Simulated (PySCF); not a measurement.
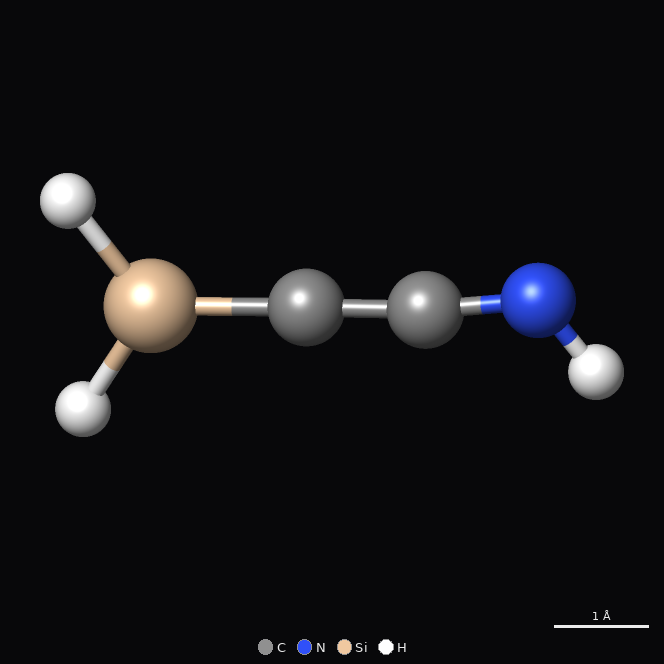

Figure drawn from computed geometries.

Rendered structure (ball-and-stick style).

Identify the structure.

The molecule is C₂H₃NSi. All atoms lie on one plane. Coordination: 2 C linear; 1 N bent; 1 Si trigonal planar.

Run time: the calculation behind this (7 atoms in its input) took 1.9 min of wall time on 2 threads of AMD EPYC 7B13. The host was shared with other jobs.
